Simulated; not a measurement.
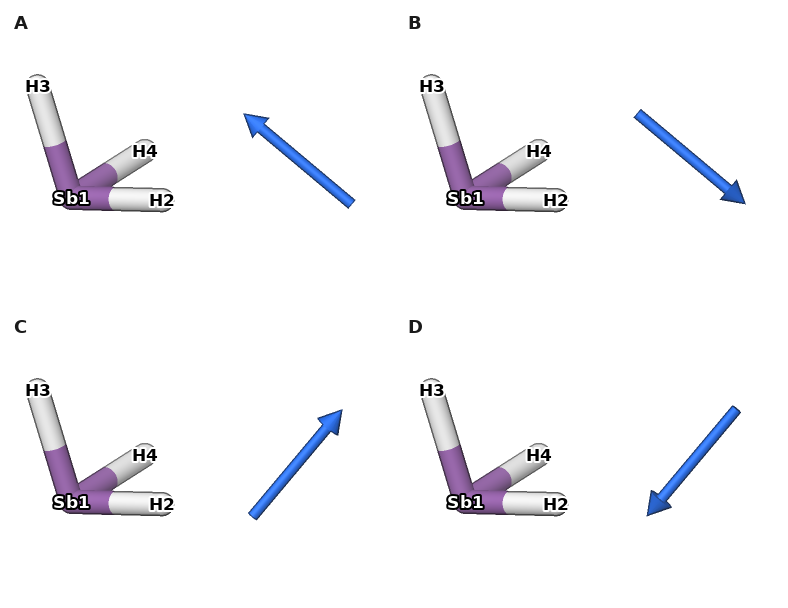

The same molecule four times, each with an arrow. The geometry was computed by an optimisation with PBE0-D4/def2-TZVP. No frequency run is at hand to confirm it as a minimum. Method: RKS PBE0-D4/def2-TZVP, core potentials on Sb.

### Which arrow points along the dipole moment, from the negative to the positive end?

D. The dipole moment is 0.31 D; it points from the side of H2, H3, H4 to the side of Sb1 (the outermost atoms at the two ends).

Timing: the PBE0-D4/def2-TZVP relaxation behind this (4 atoms in its input) took 1.3 s of wall time on 4 threads of Arm Neoverse V2. The host was shared, so the time is rough. The program was a development build.
